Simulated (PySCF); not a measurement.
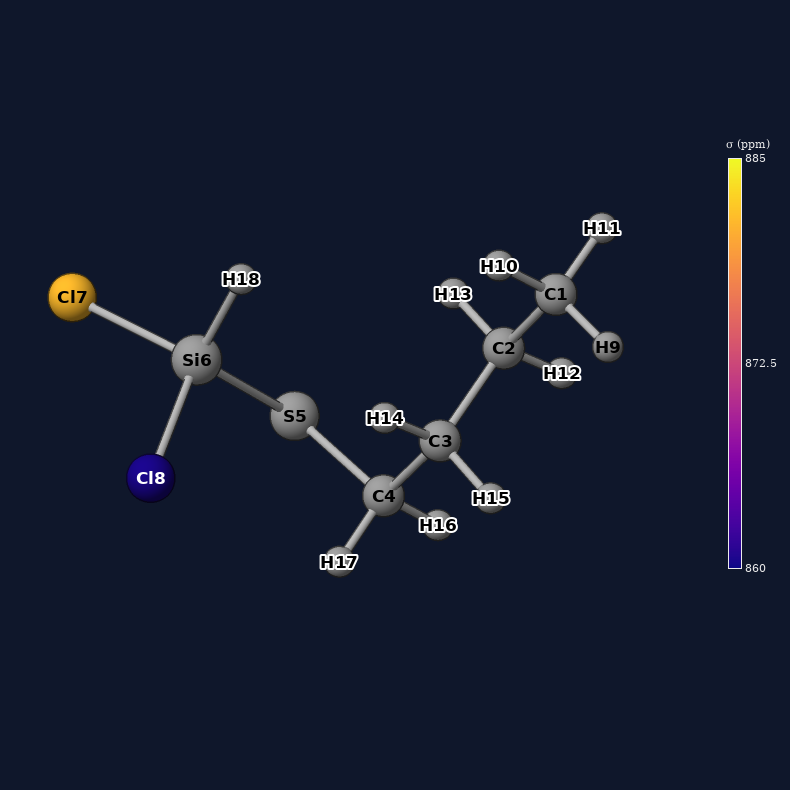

Atoms are coloured by their isotropic NMR shieldings (Cl only, the others grey). The geometry was computed by an optimisation with PBE0-D3(BJ)/def2-SVP. No frequency run is at hand to confirm it as a minimum. Level of theory: GIAO ωB97X-D/pcSseg-1 NMR shielding, non-relativistic, IEF-PCM chloroform (PySCF 2.14.0).

Give the isotropic NMR shieldings of the Cl atoms atom by atom.

```
atom  σ (ppm)
 Cl7    881.2
 Cl8    860.6
```

Cost: the wB97X-D/pcSseg-1 NMR shielding run behind this (18 atoms in its input) took 74 s of wall time on one thread (processor not recorded).
